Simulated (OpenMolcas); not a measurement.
# AlBH2OF2 (SMILES O[B](F)[AlH][F]), step by step

We compute a single-point energy (HF/ANO-RCC-MB), then the energy (CASSCF(2,2)/ANO-RCC-VDZP), then the energy along one coordinate (CASPT2(2,2)/ANO-RCC-VDZP), then an energy scan (SC-NEVPT2(2,2)/ANO-RCC-VDZP), then the energy along one coordinate (MC-PDFT[tPBE](2,2)/ANO-RCC-VDZP) of AlBH2OF2. 

Program for the calculation: OpenMolcas 26.06.

## (1) Starting point

The species is AlBH2OF2 (7 atoms), meant as a singlet with charge 0. As SMILES, `O[B](F)[AlH][F]`. The coordinates come from a PBE0-D4/def2-TZVP relaxation. This is one conformer, not always the lowest.

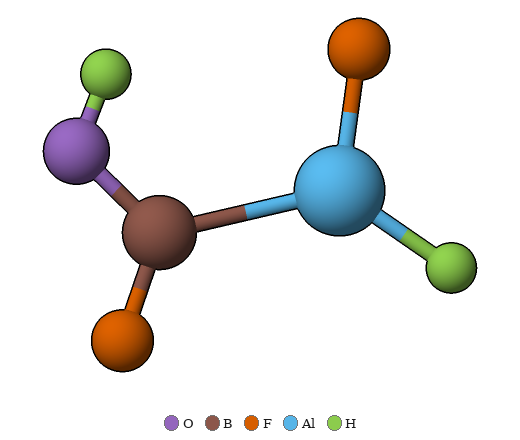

The structure, seen from a chosen angle (oxygen purple, boron brown, fluorine orange, aluminium blue, hydrogen green).

## (2) A single-point energy at HF/ANO-RCC-MB (DKH2) (run 1)

File input.xyz:

```xyz
7

O      0.462300    -0.166500     1.769000
B      0.511800    -0.675600     0.519100
F      1.170800    -1.824800     0.394500
Al    -0.411500     0.301600    -1.162100
F     -1.152700     1.713100    -0.697800
H     -0.019900     0.662300     1.825000
H     -0.499600    -0.078200    -2.693300
```

File step1.inp:

```
* AlBF2H2O Hartree-Fock
&gateway
coord = input.xyz
basis = ANO-RCC-MB
group = NoSym
&seward
&scf
prorbitals = 0
&localisation
occupied
freeze
pipek-mezey
&localisation
fileorb = $Project.LocOrb
virtual
pipek-mezey
```

Command:

```bash
$ export MOLCAS_MEM=1860
$ pymolcas step1.inp > step1.log
```

Standard output, shortened:

```text
--- Start Module: gateway ---
[...]
--- Stop Module: gateway /rc=_RC_ALL_IS_WELL_ ---
[...]
      Basis functions           31
[...]
       Convergence after  10 Iterations
[...]
::    Total SCF energy                               -542.1402718210
[...]
      Total spin, S                                     0.0000000000
[...]
      Total electronic charge=   46.000000
      Total            charge=   -0.000000
[...]
      Dipole Moment (debye):
      Origin of the operator (angstrom)=    0.0186   -0.0372   -0.0424
                   X= -7.3677E-01               Y=  8.5473E-01               Z= -1.0908E+00           Total=  1.5695E+00
      Quadrupole Moment (debye*angstrom):
[...]
--- Start Module: localisation ---
[...]
--- Stop Module: localisation /rc=_RC_ALL_IS_WELL_ ---
--- Start Module: localisation ---
[...]
--- Stop Module: localisation /rc=_RC_ALL_IS_WELL_ ---
[...]
```

It took 2.2 s on 1 thread of AMD EPYC 9R45 (Zen 5), shared host; peak memory 0.38 GiB.

## (3) A single-point energy at CASSCF(2,2)/ANO-RCC-VDZP (DKH2, RICD fitting) (run 2)

input.xyz is that of step 2.

File step2.input:

```
* AlBF2H2O CASSCF

&GATEWAY
 COORD
 input.xyz
 BASIS
 ANO-RCC-MB
 GROUP
 NoSym

&SEWARD

&RASSCF
 FILEORB
 $CurrDir/step1.LocOrb
 ALTER
 2
 1 13 23
 1 24 31
 SPIN
 1
 NACTEL
 2 0 0
 INACTIVE
 22
 RAS2
 2
 ORBLISTING
 Nothing
>>> COPY $Project.RunFile RUNFIL1
>>> COPY $Project.RasOrb INPORB

&GATEWAY
 COORD
 input.xyz
 BASIS
 ANO-RCC-VDZP
 GROUP
 NoSym
 RICD

&SEWARD
>>> COPY $Project.RunFile RUNFIL2

&EXPBAS

&RASSCF
 FILEORB
 $Project.ExpOrb
 SPIN
 1
 NACTEL
 2 0 0
 INACTIVE
 22
 RAS2
 2
 ORBLISTING
 Nothing
 ORBAPPEAR
 Compact
```

Command:

```bash
$ export MOLCAS_MEM=1860
$ pymolcas step2.input > step2.log
```

Standard output, shortened:

```text
--- Start Module: gateway ---
[...]
      Basis functions           31
[...]
      Number of active orbitals                  2
[...]
      Spin quantum number                      0.0
[...]
      Active orbitals                            2
[...]
      Number of CSFs                             3
[...]
      Number of root(s) required                 1
[...]
      Convergence after 15 iterations
[...]
      printout of CI-coefficients larger than  0.05 for root  1
      energy=    -542.150159
      conf/sym  11     Coeff  Weight
             1  20   0.99763 0.99526
             3  02  -0.06886 0.00474
      Natural orbitals and occupation numbers for root  1
      sym 1:   1.990516   0.009484
      ************************************************************************************************************************
      *                                                    Final results                                                     *
[...]
::    RASSCF root number  1 Total energy:   -542.15015860
[...]
      Basis functions           84
[...]
      Convergence after 16 iterations
[...]
::    RASSCF root number  1 Total energy:   -542.48079884
[...]
      Total electronic charge=   46.000000
      Total            charge=   -0.000000
[...]
```

Run time: 6.6 s. Hardware: 1 thread of AMD EPYC 9R45 (Zen 5), shared host; peak memory 0.38 GiB.

## (4) An energy scan at CASPT2(2,2)/ANO-RCC-VDZP (DKH2, RICD fitting, ipea shift 0.25 Eh, pt2 variant SS) (run 3)

File step3.inp:

```
* AlBF2H2O CASPT2
>>> COPY $CurrDir/step2.RasOrb $Project.RasOrb
>>> ForEach K in (1, 2, 3, 4, 5, 6, 7, 8, 9)

&GATEWAY
  COORD=$CurrDir/point$K.xyz
  BASIS=ANO-RCC-VDZP
  GROUP=NoSym
  RICD

&SEWARD

&RASSCF
  FILEORB=$Project.RasOrb
  SPIN=1
  NACTEL=2 0 0
  INACTIVE=22
  RAS2=2
  ORBLISTING=Nothing
  ORBAPPEAR=Compact

&CASPT2
  IMAGINARY=0.2
  FROZEN=9
>>> EndDo
```

Command:

```bash
$ export MOLCAS_MEM=1860
$ pymolcas step3.inp > step3.log
```

Standard output:

```text
--- Start Module: gateway ---

                                              &GATEWAY

                       available to each process: 1.9 GB of memory, 1 thread

++    Symmetry information:
      ---------------------

                    Character Table for C1

                             E
                    a        1  x, y, xy, Rz, z, xz, Ry, yz, Rx, I
--

++    Basis set information:
      ----------------------

      Basis set label: O.ANO-RCC...3S2P1D.

      Electronic valence basis set:
      ------------------
      Associated Effective Charge   8.000000 au
      Associated Actual Charge      8.000000 au
      Nuclear Model: Point charge

      Shell  nPrim  nBasis  Cartesian Spherical Contaminant
         s      14       3        X
         p       9       2        X
         d       4       1                 X

      Basis set label: B.ANO-RCC...3S2P1D.

      Electronic valence basis set:
      ------------------
      Associated Effective Charge   5.000000 au
      Associated Actual Charge      5.000000 au
      Nuclear Model: Point charge

      Shell  nPrim  nBasis  Cartesian Spherical Contaminant
         s      14       3        X
         p       9       2        X
         d       5       1                 X

      Basis set label: F.ANO-RCC...3S2P1D.

      Electronic valence basis set:
      ------------------
      Associated Effective Charge   9.000000 au
      Associated Actual Charge      9.000000 au
      Nuclear Model: Point charge

      Shell  nPrim  nBasis  Cartesian Spherical Contaminant
         s      14       3        X
         p       9       2        X
         d       4       1                 X

      Basis set label: AL.ANO-RCC...4S3P1D.

      Electronic valence basis set:
      ------------------
      Associated Effective Charge  13.000000 au
      Associated Actual Charge     13.000000 au
      Nuclear Model: Point charge

      Shell  nPrim  nBasis  Cartesian Spherical Contaminant
         s      17       4        X
         p      12       3        X
         d       5       1                 X

      Basis set label: F.ANO-RCC...3S2P1D.

      Electronic valence basis set:
      ------------------
      Associated Effective Charge   9.000000 au
      Associated Actual Charge      9.000000 au
      Nuclear Model: Point charge

      Shell  nPrim  nBasis  Cartesian Spherical Contaminant
         s      14       3        X
         p       9       2        X
         d       4       1                 X

      Basis set label: H.ANO-RCC...2S1P.

      Electronic valence basis set:
      ------------------
      Associated Effective Charge   1.000000 au
      Associated Actual Charge      1.000000 au
      Nuclear Model: Point charge

      Shell  nPrim  nBasis  Cartesian Spherical Contaminant
         s       8       2        X
         p       4       1        X
--

++    Molecular structure info:
      -------------------------

                    ************************************************
                    **** Cartesian Coordinates / bohr, angstrom ****
                    ************************************************

     Center  Label                x              y              z                     x              y              z
        1      O1               0.883007      -0.411174       3.105922              0.467267      -0.217584       1.643583
        2      B2               0.967162      -1.276699       0.980957              0.511800      -0.675600       0.519100
        3      F3               2.212491      -3.448372       0.745497              1.170800      -1.824800       0.394500
        4      AL4             -0.777622       0.569941      -2.196051             -0.411500       0.301600      -1.162100
        5      F5              -2.178287       3.237290      -1.318651             -1.152700       1.713100      -0.697800
        6      H6              -0.028219       1.155031       3.211746             -0.014933       0.611216       1.699583
        7      H7              -0.944107      -0.147777      -5.089599             -0.499600      -0.078200      -2.693300

                    ***************************************
                    *    InterNuclear Distances / bohr    *
                    ***************************************

               1 O1            2 B2            3 F3            4 AL4           5 F5            6 H6
    1 O1       0.000000
    2 B2       2.296016        0.000000
    3 F3       4.069853        2.514449        0.000000
    4 AL4      5.641914        4.067890        5.808642        0.000000
    5 F5       6.500743        5.963065        8.260613        3.137904        0.000000
    6 H6       1.815084        3.446812        5.682824        5.490738        5.429834        0.000000
    7 H7       8.400851        6.463673        7.409885        2.985877        5.215547        8.452721

               7 H7
    7 H7       0.000000

                    *******************************************
                    *    InterNuclear Distances / angstrom    *
                    *******************************************

[... 170 lines left out ...]
      Convergence after 14 iterations
[... 12 lines left out ...]
      conf/sym  11     Coeff  Weight
[... 14 lines left out ...]
      RASSCF energy for state  1                   -542.45857776
[... 42 lines left out ...]
      Dipole Moment (debye):
[... 112 lines left out ...]
      Imaginary shift                            0.20
[... 49 lines left out ...]
      Total energy:            -543.1557222577
[... 326 lines left out ...]
                                         RASSCF iterations: Energy and convergence statistics
[... 21 lines left out ...]
      energy=    -542.480805
[... 11 lines left out ...]
++    Final optimization conditions:
[... 17 lines left out ...]
      Von Neumann Entropy (Root   1) =  0.04957
[... 99 lines left out ...]
 ###    WARNING: User changed nr of frozen orbitals.                         ###
[... 89 lines left out ...]
      Reference energy:        -542.4808048492
[... 261 lines left out ...]
      Nuclear repulsion energy =  186.76196916
[... 89 lines left out ...]
      printout of CI-coefficients larger than  0.05 for root  1
[... 9 lines left out ...]
      *                                                    Final results                                                     *
[... 19 lines left out ...]
::    RASSCF root number  1 Total energy:   -542.47065232
[... 88 lines left out ...]
      Spin density orbitals for root   1 are written to the SPDORB.1 file
[... 99 lines left out ...]
  FINAL CASPT2 RESULT:
[... 30 lines left out ...]
::    CASPT2 Root  1     Total energy:   -543.16994710
[... 306 lines left out ...]
      Note: transformation to natural orbitals
[... 8 lines left out ...]
      Natural orbitals and occupation numbers for root  1
[... 20 lines left out ...]
      Final state energy(ies):
[... 90 lines left out ...]
      Natural orbitals for root   1 are written to the RASORB.1 file
[... 72 lines left out ...]
 Compute H0 matrices for state    1
[... 35 lines left out ...]
      Reference weight:           0.83400
[... 321 lines left out ...]
      Convergence after 16 iterations
[... 12 lines left out ...]
      conf/sym  11     Coeff  Weight
[... 14 lines left out ...]
      RASSCF energy for state  1                   -542.37907195
[... 42 lines left out ...]
      Dipole Moment (debye):
[... 112 lines left out ...]
      Imaginary shift                            0.20
[... 50 lines left out ...]
      Total energy:            -543.0747422993
[... 313 lines left out ...]
                                         RASSCF iterations: Energy and convergence statistics
[... 21 lines left out ...]
      energy=    -542.326913
[... 11 lines left out ...]
++    Final optimization conditions:
[... 17 lines left out ...]
      Von Neumann Entropy (Root   1) =  0.40771
[... 99 lines left out ...]
 ###    WARNING: User changed nr of frozen orbitals.                         ###
[... 88 lines left out ...]
      Reference energy:        -542.3269125899
[... 248 lines left out ...]
      Nuclear repulsion energy =  167.31697190
[... 89 lines left out ...]
      printout of CI-coefficients larger than  0.05 for root  1
[... 9 lines left out ...]
      *                                                    Final results                                                     *
[... 19 lines left out ...]
::    RASSCF root number  1 Total energy:   -542.29298145
[... 88 lines left out ...]
      Spin density orbitals for root   1 are written to the SPDORB.1 file
[... 97 lines left out ...]
  FINAL CASPT2 RESULT:
[... 30 lines left out ...]
::    CASPT2 Root  1     Total energy:   -542.97006187
[... 306 lines left out ...]
      Note: transformation to natural orbitals
[... 8 lines left out ...]
      Natural orbitals and occupation numbers for root  1
[... 20 lines left out ...]
      Final state energy(ies):
[... 90 lines left out ...]
      Natural orbitals for root   1 are written to the RASORB.1 file
[... 72 lines left out ...]
 Compute H0 matrices for state    1
[... 32 lines left out ...]
      Reference weight:           0.83821
[... 321 lines left out ...]
      Convergence after 13 iterations
[... 12 lines left out ...]
      conf/sym  11     Coeff  Weight
[... 14 lines left out ...]
      RASSCF energy for state  1                   -542.27387300
[... 42 lines left out ...]
      Dipole Moment (debye):
[... 40 lines left out ...]
      NBO located      0.991 non-bonded electrons on atom B2
      NBO located      0.913 non-bonded electrons on atom B2
      NBO located      0.999 non-bonded electrons on atom F3
      NBO located      0.965 non-bonded electrons on atom F3
      NBO located      0.966 non-bonded electrons on atom AL4
      NBO located      1.001 non-bonded electrons on atom AL4
      NBO located      1.000 non-bonded electrons on atom AL4
      NBO located      0.997 non-bonded electrons on atom AL4
      NBO located      0.999 non-bonded electrons on atom AL4
      NBO located      1.000 non-bonded electrons on atom F5
      NBO located      0.999 non-bonded electrons on atom F5
      NBO located      1.010 non-bonded electrons on atom F5
      The remaining   10.142 electrons are to be considered as diffuse
--

--

      Average orbitals are written to the RASORB file
      Natural orbitals for root   1 are written to the RASORB.1 file
      Spin density orbitals for root   1 are written to the SPDORB.1 file

--- Stop Module: rasscf /rc=_RC_ALL_IS_WELL_ ---
--- Module rasscf spent 1 second ---

--- Start Module: caspt2 ---

                                              &CASPT2

                       available to each process: 1.9 GB of memory, 1 thread

 ###############################################################################
 ###    WARNING: User changed nr of frozen orbitals.                         ###
 ###############################################################################

++    Wave function specifications:
      -----------------------------

      Number of closed shell electrons          26
      Number of electrons in active shells       2
      Max number of holes in RAS1 space          0
      Max number of electrons in RAS3 space      0
      Number of inactive orbitals               13
      Number of active orbitals                  2
      Number of secondary orbitals              60
      Spin quantum number                      0.0
      State symmetry                             1
      Number of CSFs                             3
      Number of CASSCF root(s) available         1
      CASPT2 state passed to geometry opt.       1
      A file JOBMIX will be created
      This is a CASSCF or RASSCF reference function
--

++    Orbital specifications:
      -----------------------

      Symmetry species                           1
                                                 a
      Frozen orbitals                            9
      Inactive orbitals                         13
      Active orbitals                            2
      Secondary orbitals                        60
      Deleted orbitals                           0
      Number of basis functions                 84
--

++    CASPT2 specifications:
      ----------------------

      Type of calculation                        SS-CASPT2
      Fock operator                              state-specific
      IPEA shift                                 0.25
      Real shift                                 0.00
      Imaginary shift                            0.20
      The input orbitals will be transformed to quasi-canonical
--

--------------------------------------------------------------------------------
 Estimated memory requirements:
  POLY3 :                   250070
  RHS:                      605560
  SIGMA :                   583060
  PRPCTL:                        0
 Available workspace:    232485918

++ CASPT2 computation for group   1

********************************************************************************
 Multi-State initialization phase begins for group   1
--------------------------------------------------------------------------------
********************************************************************************
 Compute H0 matrices for state    1
--------------------------------------------------------------------------------
--------------------------------------------------------------------------------
 H0 matrices have been computed.

********************************************************************************
  CASPT2 EQUATION SOLUTION
--------------------------------------------------------------------------------

  Total nr of CASPT2 parameters:
   Before reduction:      432905
   After  reduction:      423657

 Variance of |WF0>:       2.8990262889

 The contributions to the second order correlation energy in atomic units.
-----------------------------------------------------------------------------------------------------------------------------
  IT.      VJTU        VJTI        ATVX        AIVX        VJAI        BVAT        BJAT        BJAI        TOTAL       RNORM
-----------------------------------------------------------------------------------------------------------------------------
   1    -0.000000   -0.000036   -0.000000   -0.012462   -0.019861   -0.000053   -0.058016   -0.570004   -0.660431    0.001736
   2    -0.000000   -0.000036   -0.000000   -0.012529   -0.019870   -0.000053   -0.058089   -0.570019   -0.660596    0.000215
   3    -0.000000   -0.000036   -0.000000   -0.012531   -0.019870   -0.000053   -0.058090   -0.570018   -0.660600    0.000029
   4    -0.000000   -0.000036   -0.000000   -0.012531   -0.019870   -0.000053   -0.058089   -0.570018   -0.660597    0.000002
-----------------------------------------------------------------------------------------------------------------------------

  FINAL CASPT2 RESULT:

      Reference energy:        -542.2738729972
      E2 (Non-variational):      -0.6605967295
      Shift correction:          -0.0028392879
      E2 (Variational):          -0.6634360174
      Total energy:            -542.9373090146
      Residual norm:              0.0000002976
      Reference weight:           0.83964

      Contributions to the CASPT2 correlation energy
      Active & Virtual Only:         -0.0000529432
      One Inactive Excited:          -0.0706196603
      Two Inactive Excited:          -0.5899241261

++ Denominators, etc.
--------------------------------------------------------------------------------------------------------------
 Report on small energy denominators, large coefficients, and large energy contributions.
CASE  SYMM ACTIVE-MIX  NON-ACTIVE INDICES          DENOMINATOR     RHS VALUE       COEFFICIENT     CONTRIBUTION
ATVX     1  Mu1.0001  Se1.025                       0.21529601     -0.00000004     -0.00000594      0.00000000
AIVX     1  Mu1.0003  In1.012 Se1.068               3.61645484      0.12163999     -0.03337560     -0.00405981
VJAIP    1  Mu1.0001  Se1.067 In1.021 In1.012       3.86873017      0.10603759     -0.02719703     -0.00288391
[... 12 lines of this table left out ...]
BJAIM    1  Se1.039 In1.017 Se1.040 In1.021         2.35677074      0.08577022     -0.03613432     -0.00309925
--

   (Skipping property calculation,
    use PROP keyword to activate)
--

  Total CASPT2 energies:
::    CASPT2 Root  1     Total energy:   -542.93730901

  A NEW JOBIPH FILE NAMED 'JOBMIX' IS PREPARED.
********************************************************************************
--- Stop Module: caspt2 /rc=_RC_ALL_IS_WELL_ ---

>>> END FOREACH

.##################.
.# Happy landing! #.
.##################.

    Timing: Wall=42.74 User=39.20 System=2.51
```

It took 43 s on 1 thread of AMD EPYC 9R45 (Zen 5), shared host; peak memory 0.087 GiB.

The scan, from its lowest point:

```
B2–O1 (Å)  energy (kJ/mol)
    1.215             62.3
    1.351              0.0
    1.486             25.0
    1.688            123.9
    1.958            275.0
    2.296            430.8
    2.701            549.8
    3.241            614.5
    4.052            635.8
```

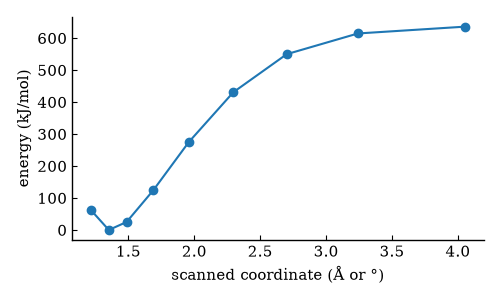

Energy along the scan.

(Part 1 of 3 ends here.)
